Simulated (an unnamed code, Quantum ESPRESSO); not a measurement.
# From contact to tunnelling: vacuum gaps between two Ag(111) faces, part 2 of 5

How fast does transmission decay with width? The series: vacuum gaps between two Ag(111) faces.

Quantum ESPRESSO 7.5; plane-wave DFT, PBE, GBRV ultrasoft pseudopotentials; cross-check by the unnamed code with PAW datasets.

So far. Step 2 (Ground state, 3.5 Å): The run needed 13 iterations to bring the estimated error under 1e-07 Ry; the largest force on any atom, held or free, is 0.31 eV/Å.

## Step 3: The open system, 3.5 Å

Level of this step: transmission by pwcond, lead and junction from one cell; plane-wave DFT, PBE, GBRV ultrasoft pseudopotentials (Quantum ESPRESSO).

prefixt takes both regions from one run: the lead from 0 to bdl, the scattering region from bdl to bds (units of alat). ikind = 1 puts the same lead on both sides. The program's T_tot counts both spins in a run without spin; the tables below give T per spin.

Input file j0.cond.in:

```
&inputcond
  outdir = './out'
  prefixt = 'j0.scf'
  tran_file = 'j0.cond.dat'
  bdl = 2.4494897423
  bds = 15.0731521086
  ikind = 1
  ewind = 4.0
  epsproj = 1e-05
  nz1 = 7
  energy0 = 0.4
  denergy = -0.4
/
10
  0.00000000 0.00000000 0.01562500
  0.00000000 0.12500000 0.09375000
  0.00000000 0.25000000 0.09375000
  0.00000000 0.37500000 0.09375000
  0.00000000 0.50000000 0.04687500
  0.12500000 0.25000000 0.09375000
  0.12500000 0.37500000 0.18750000
  0.12500000 0.50000000 0.18750000
  0.25000000 0.50000000 0.09375000
  0.25000000 0.62500000 0.09375000
3
```

Run with:

```console
OMP_NUM_THREADS=1 mpirun -n 4 pwcond.x -in j0.cond.in > j0.cond.out
```

The program printed:

```text
[banner, memory and clock lines left out]
Program PWCOND v.7.5 starts

          URL

     ./out/j0.scf.save/

     IMPORTANT: XC functional enforced from input :
     Exchange-correlation= PBE
                           (   1   4   3   4   0   0   0)
     Any further DFT definition will be discarded
     Please, verify this is what you really want

     Reading collected, re-writing distributed wavefunctions

===== INPUT FILE containing all the regions =====

     GEOMETRY:

     lattice parameter (alat)  =       5.5454  a.u.
     the volume                =    2226.0279 (a.u.)^3
     the cross section         =      26.6314 (a.u.)^2
     l of the unit cell        =      15.0732 (alat)
     number of atoms/cell      =           18
     number of atomic types    =            1

     crystal axes: (cart. coord. in units of alat)
               a(1) = (  1.0000  0.0000  0.0000 )
               a(2) = (  0.5000  0.8660  0.0000 )
               a(3) = (  0.0000  0.0000 15.0732 )

   Cartesian axes

     site n.     atom                  positions (alat units)
          1        Ag     tau(  1)=(  0.0000  0.0000 15.0732  )
          2        Ag     tau(  2)=(  0.5000  0.2887  0.8165  )
          3        Ag     tau(  3)=(  1.0000  0.5774  1.6330  )
          4        Ag     tau(  4)=(  0.0000  0.0000  2.4495  )
          5        Ag     tau(  5)=(  0.5000  0.2887  3.2660  )
          6        Ag     tau(  6)=(  1.0000  0.5774  4.0825  )
          7        Ag     tau(  7)=(  0.0000  0.0000  4.8990  )
          8        Ag     tau(  8)=(  0.5000  0.2887  5.7155  )
          9        Ag     tau(  9)=(  1.0000  0.5774  6.5320  )
         10        Ag     tau( 10)=(  0.0000  0.0000  7.7247  )
         11        Ag     tau( 11)=(  0.5000  0.2887  8.5412  )
         12        Ag     tau( 12)=(  1.0000  0.5774  9.3577  )
         13        Ag     tau( 13)=(  0.0000  0.0000 10.1742  )
         14        Ag     tau( 14)=(  0.5000  0.2887 10.9907  )
         15        Ag     tau( 15)=(  1.0000  0.5774 11.8072  )
         16        Ag     tau( 16)=(  0.0000  0.0000 12.6237  )
         17        Ag     tau( 17)=(  0.5000  0.2887 13.4402  )
         18        Ag     tau( 18)=(  1.0000  0.5774 14.2567  )

     nr1s                      =           24
     nr2s                      =           24
     nr3s                      =          360
     nr1sx                     =           24
     nr2sx                     =           24
     nr3sx                     =          360
     nr1                       =           25
     nr2                       =           25
     nr3                       =          384
     nr1x                      =           25
     nr2x                      =           25
     nr3x                      =          384

 _______________________________
  Radii of nonlocal spheres:

     type       ibeta     ang. mom.          radius (alat units)
       Ag         1         0                    0.3125
       Ag         2         0                    0.3125
       Ag         3         1                    0.3125
       Ag         4         1                    0.3125
       Ag         5         2                    0.3125
       Ag         6         2                    0.3125
----- General information -----

--- T calc. with identical leads (ikind=1) ---

     nrx                       =           24
     nry                       =           24
     nz1                       =            7

     energy0               =         4.0E-01
     denergy               =        -4.0E-01
     nenergy               =          3
     ecut2d                =         4.0E+01
     ewind                 =         4.0E+00
     epsproj               =         1.0E-05

     number of k_|| points=   10
                       cryst. coord.
        k(    1) = (   0.0000000   0.0000000), wk =   0.0156250
        k(    2) = (   0.0000000   0.1250000), wk =   0.0937500
        k(    3) = (   0.0000000   0.2500000), wk =   0.0937500
        k(    4) = (   0.0000000   0.3750000), wk =   0.0937500
        k(    5) = (   0.0000000   0.5000000), wk =   0.0468750
        k(    6) = (   0.1250000   0.2500000), wk =   0.0937500
        k(    7) = (   0.1250000   0.3750000), wk =   0.1875000
        k(    8) = (   0.1250000   0.5000000), wk =   0.1875000
        k(    9) = (   0.2500000   0.5000000), wk =   0.0937500
        k(   10) = (   0.2500000   0.6250000), wk =   0.0937500
----- Information about left/right lead -----

     nocros                   =           18
     noins                    =           36
     norb                     =           72
     norbf                    =          288
     nrz                      =           59

      iorb      type   ibeta   ang. mom.   m       position (alat)
        1        1       1        0        1   taunew(   1)=(  0.0000  0.0000  0.0000)
        2        1       2        0        1   taunew(   2)=(  0.0000  0.0000  0.0000)
        3        1       3        1        1   taunew(   3)=(  0.0000  0.0000  0.0000)
        4        1       3        1        2   taunew(   4)=(  0.0000  0.0000  0.0000)
        5        1       3        1        3   taunew(   5)=(  0.0000  0.0000  0.0000)
        6        1       4        1        1   taunew(   6)=(  0.0000  0.0000  0.0000)
        7        1       4        1        2   taunew(   7)=(  0.0000  0.0000  0.0000)
        8        1       4        1        3   taunew(   8)=(  0.0000  0.0000  0.0000)
        9        1       5        2        1   taunew(   9)=(  0.0000  0.0000  0.0000)
       10        1       5        2        2   taunew(  10)=(  0.0000  0.0000  0.0000)
       11        1       5        2        3   taunew(  11)=(  0.0000  0.0000  0.0000)
       12        1       5        2        4   taunew(  12)=(  0.0000  0.0000  0.0000)
       13        1       5        2        5   taunew(  13)=(  0.0000  0.0000  0.0000)
       14        1       6        2        1   taunew(  14)=(  0.0000  0.0000  0.0000)
       15        1       6        2        2   taunew(  15)=(  0.0000  0.0000  0.0000)
       16        1       6        2        3   taunew(  16)=(  0.0000  0.0000  0.0000)
       17        1       6        2        4   taunew(  17)=(  0.0000  0.0000  0.0000)
       18        1       6        2        5   taunew(  18)=(  0.0000  0.0000  0.0000)
       19        1       1        0        1   taunew(  19)=(  0.5000  0.2887  0.8165)
       20        1       2        0        1   taunew(  20)=(  0.5000  0.2887  0.8165)
       21        1       3        1        1   taunew(  21)=(  0.5000  0.2887  0.8165)
       22        1       3        1        2   taunew(  22)=(  0.5000  0.2887  0.8165)
[...]
227        1       5        2        3   taunew( 227)=(  0.0000  0.0000 10.1742)
      228        1       5        2        4   taunew( 228)=(  0.0000  0.0000 10.1742)
      229        1       5        2        5   taunew( 229)=(  0.0000  0.0000 10.1742)
      230        1       6        2        1   taunew( 230)=(  0.0000  0.0000 10.1742)
      231        1       6        2        2   taunew( 231)=(  0.0000  0.0000 10.1742)
      232        1       6        2        3   taunew( 232)=(  0.0000  0.0000 10.1742)
      233        1       6        2        4   taunew( 233)=(  0.0000  0.0000 10.1742)
      234        1       6        2        5   taunew( 234)=(  0.0000  0.0000 10.1742)
      235        1       1        0        1   taunew( 235)=(  0.5000  0.2887 10.9907)
      236        1       2        0        1   taunew( 236)=(  0.5000  0.2887 10.9907)
      237        1       3        1        1   taunew( 237)=(  0.5000  0.2887 10.9907)
      238        1       3        1        2   taunew( 238)=(  0.5000  0.2887 10.9907)
      239        1       3        1        3   taunew( 239)=(  0.5000  0.2887 10.9907)
      240        1       4        1        1   taunew( 240)=(  0.5000  0.2887 10.9907)
      241        1       4        1        2   taunew( 241)=(  0.5000  0.2887 10.9907)
      242        1       4        1        3   taunew( 242)=(  0.5000  0.2887 10.9907)
      243        1       5        2        1   taunew( 243)=(  0.5000  0.2887 10.9907)
      244        1       5        2        2   taunew( 244)=(  0.5000  0.2887 10.9907)
      245        1       5        2        3   taunew( 245)=(  0.5000  0.2887 10.9907)
      246        1       5        2        4   taunew( 246)=(  0.5000  0.2887 10.9907)
      247        1       5        2        5   taunew( 247)=(  0.5000  0.2887 10.9907)
      248        1       6        2        1   taunew( 248)=(  0.5000  0.2887 10.9907)
      249        1       6        2        2   taunew( 249)=(  0.5000  0.2887 10.9907)
      250        1       6        2        3   taunew( 250)=(  0.5000  0.2887 10.9907)
      251        1       6        2        4   taunew( 251)=(  0.5000  0.2887 10.9907)
      252        1       6        2        5   taunew( 252)=(  0.5000  0.2887 10.9907)
      253        1       1        0        1   taunew( 253)=(  1.0000  0.5774 11.8072)
      254        1       2        0        1   taunew( 254)=(  1.0000  0.5774 11.8072)
      255        1       3        1        1   taunew( 255)=(  1.0000  0.5774 11.8072)
      256        1       3        1        2   taunew( 256)=(  1.0000  0.5774 11.8072)
      257        1       3        1        3   taunew( 257)=(  1.0000  0.5774 11.8072)
      258        1       4        1        1   taunew( 258)=(  1.0000  0.5774 11.8072)
      259        1       4        1        2   taunew( 259)=(  1.0000  0.5774 11.8072)
      260        1       4        1        3   taunew( 260)=(  1.0000  0.5774 11.8072)
      261        1       5        2        1   taunew( 261)=(  1.0000  0.5774 11.8072)
      262        1       5        2        2   taunew( 262)=(  1.0000  0.5774 11.8072)
      263        1       5        2        3   taunew( 263)=(  1.0000  0.5774 11.8072)
      264        1       5        2        4   taunew( 264)=(  1.0000  0.5774 11.8072)
      265        1       5        2        5   taunew( 265)=(  1.0000  0.5774 11.8072)
      266        1       6        2        1   taunew( 266)=(  1.0000  0.5774 11.8072)
      267        1       6        2        2   taunew( 267)=(  1.0000  0.5774 11.8072)
      268        1       6        2        3   taunew( 268)=(  1.0000  0.5774 11.8072)
      269        1       6        2        4   taunew( 269)=(  1.0000  0.5774 11.8072)
      270        1       6        2        5   taunew( 270)=(  1.0000  0.5774 11.8072)
      271        1       1        0        1   taunew( 271)=(  0.0000  0.0000 12.6237)
      272        1       2        0        1   taunew( 272)=(  0.0000  0.0000 12.6237)
      273        1       3        1        1   taunew( 273)=(  0.0000  0.0000 12.6237)
      274        1       3        1        2   taunew( 274)=(  0.0000  0.0000 12.6237)
      275        1       3        1        3   taunew( 275)=(  0.0000  0.0000 12.6237)
      276        1       4        1        1   taunew( 276)=(  0.0000  0.0000 12.6237)
      277        1       4        1        2   taunew( 277)=(  0.0000  0.0000 12.6237)
      278        1       4        1        3   taunew( 278)=(  0.0000  0.0000 12.6237)
      279        1       5        2        1   taunew( 279)=(  0.0000  0.0000 12.6237)
      280        1       5        2        2   taunew( 280)=(  0.0000  0.0000 12.6237)
      281        1       5        2        3   taunew( 281)=(  0.0000  0.0000 12.6237)
      282        1       5        2        4   taunew( 282)=(  0.0000  0.0000 12.6237)
      283        1       5        2        5   taunew( 283)=(  0.0000  0.0000 12.6237)
      284        1       6        2        1   taunew( 284)=(  0.0000  0.0000 12.6237)
      285        1       6        2        2   taunew( 285)=(  0.0000  0.0000 12.6237)
      286        1       6        2        3   taunew( 286)=(  0.0000  0.0000 12.6237)
      287        1       6        2        4   taunew( 287)=(  0.0000  0.0000 12.6237)
      288        1       6        2        5   taunew( 288)=(  0.0000  0.0000 12.6237)
 ngper, shell number =           85          11
 ngper, n2d =           85          80
---  E-Ef =    0.4000000  k =    0.0000000   0.0000000
---  ie =          1  ik =          1
 Nchannels of the left tip =            0
 Right moving states:
   k1(2pi/a)   k2(2pi/a)   E-Ef (eV)
 Left moving states:
   k1(2pi/a)   k2(2pi/a)   E-Ef (eV)

 to transmit
          E-Ef(ev), T =    0.4000000   0.0000000
---  E-Ef =    0.0000000  k =    0.0000000   0.0000000
---  ie =          2  ik =          1
 Nchannels of the left tip =            0
 Right moving states:
   k1(2pi/a)   k2(2pi/a)   E-Ef (eV)
 Left moving states:
   k1(2pi/a)   k2(2pi/a)   E-Ef (eV)

 to transmit
          E-Ef(ev), T =    0.0000000   0.0000000
---  E-Ef =   -0.4000000  k =    0.0000000   0.0000000
---  ie =          3  ik =          1
 Nchannels of the left tip =            1
 Right moving states:
   k1(2pi/a)   k2(2pi/a)   E-Ef (eV)
   0.4415197  -0.0000019  -0.4000000
 Left moving states:
   k1(2pi/a)   k2(2pi/a)   E-Ef (eV)
  -0.4415198  -0.0000019  -0.4000000

 to transmit
 Band j to band i transmissions and reflections:
    j         i     |T_ij|^2    |R_ij|^2

    1 -->     1     0.99853     0.00147
   Total T_j, R_j =    0.99853  0.00147

E-Ef(ev), T(x2 spins) =   -0.4000000   1.9970571
 ngper, shell number =           85          45
 ngper, n2d =           85          85
[... further energies and points left out ...]
---  E-Ef =    0.4000000  k =    0.2500000   0.6250000
---  ie =          1  ik =         10
 Nchannels of the left tip =            0
 Right moving states:
   k1(2pi/a)   k2(2pi/a)   E-Ef (eV)
 Left moving states:
   k1(2pi/a)   k2(2pi/a)   E-Ef (eV)

 to transmit
          E-Ef(ev), T =    0.4000000   0.0000000
---  E-Ef =    0.0000000  k =    0.2500000   0.6250000
---  ie =          2  ik =         10
 Nchannels of the left tip =            0
 Right moving states:
   k1(2pi/a)   k2(2pi/a)   E-Ef (eV)
 Left moving states:
   k1(2pi/a)   k2(2pi/a)   E-Ef (eV)

 to transmit
          E-Ef(ev), T =    0.0000000   0.0000000
---  E-Ef =   -0.4000000  k =    0.2500000   0.6250000
---  ie =          3  ik =         10
 Nchannels of the left tip =            0
 Right moving states:
   k1(2pi/a)   k2(2pi/a)   E-Ef (eV)
 Left moving states:
   k1(2pi/a)   k2(2pi/a)   E-Ef (eV)

 to transmit
          E-Ef(ev), T =   -0.4000000   0.0000000
   T_tot     0.40000      0.10346E+01
   T_tot     0.00000      0.87523E+00
   T_tot    -0.40000      0.79403E+00

Note: The following floating-point exceptions are signalling: IEEE_UNDERFLOW_FLAG
Note: The following floating-point exceptions are signalling: IEEE_UNDERFLOW_FLAG
Note: The following floating-point exceptions are signalling: IEEE_UNDERFLOW_FLAG
Note: The following floating-point exceptions are signalling: IEEE_UNDERFLOW_FLAG
```

Read from the output:

| Quantity | Value |
| --- | --- |
| lead channels at the Fermi level, one spin | 0.8906 |
| transmission at the Fermi level, one spin | 0.4376 |
| conductance | 0.4376 G₀ |

Per spin; mean over the k mesh across the current. Table of open channels, zone mean by energy, zero at the Fermi level:

```
energy (eV)  open channels, zone mean
     -0.400                     0.859
      0.000                     0.891
      0.400                     0.891
```

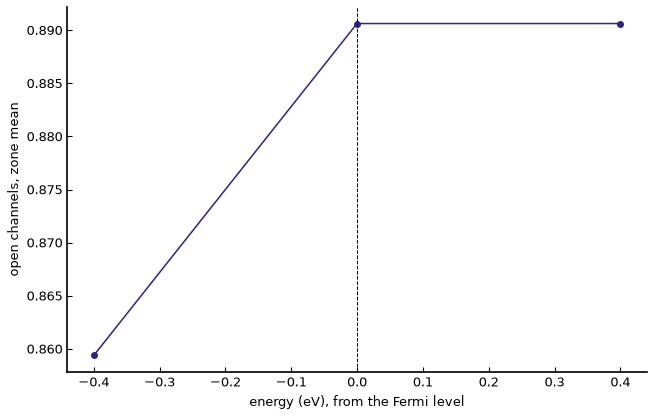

Open channels, zone mean against energy.

Per spin; mean over the k mesh across the current. The transmission, zone mean by energy, zero at the Fermi level:

```
energy (eV)  transmission, zone mean
     -0.400                    0.397
      0.000                    0.438
      0.400                    0.517
```

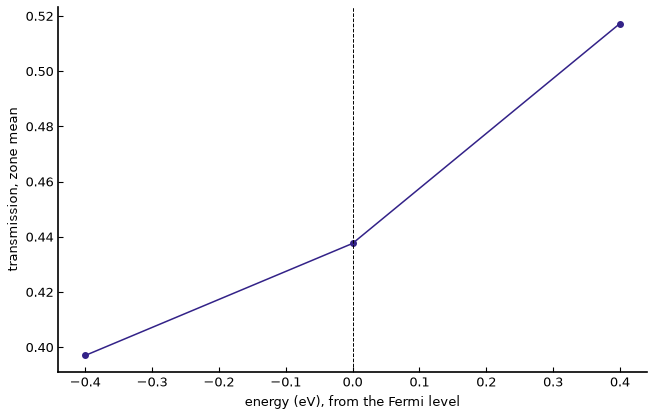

Transmission, zone mean, plotted against energy.

At 0.000 eV; k in fractions of b1, b2. Transmission by k point:

```
   k1     k2   weight        t  channels
    0      0  0.01562        0         0
    0  0.125  0.09375   0.9396         1
    0   0.25  0.09375   0.7189         1
    0  0.375  0.09375   0.5671         1
    0    0.5  0.04688  0.06466         1
0.125   0.25  0.09375   0.7703         1
0.125  0.375   0.1875   0.6202         1
0.125    0.5   0.1875   0.1069         1
 0.25    0.5  0.09375   0.1857         1
 0.25  0.625  0.09375        0         0
```

(Part 2 of 5 ends here.)

[Logs are printed without paths, hosts, clocks, repeated set-up lines and the standing remarks that a program may print on its own settings, such as how far it seeks lower states.]

[Hosts, paths, dates, database ids (printed as entryN), source tags and the programs' standing remarks are cut or masked in the printed files.]

[Maps of the electrostatic potential energy from the unnamed code leave out the sawtooth potential of an applied field or a dipole correction, so their vacuum need not be flat; planar profiles and work functions include it.]
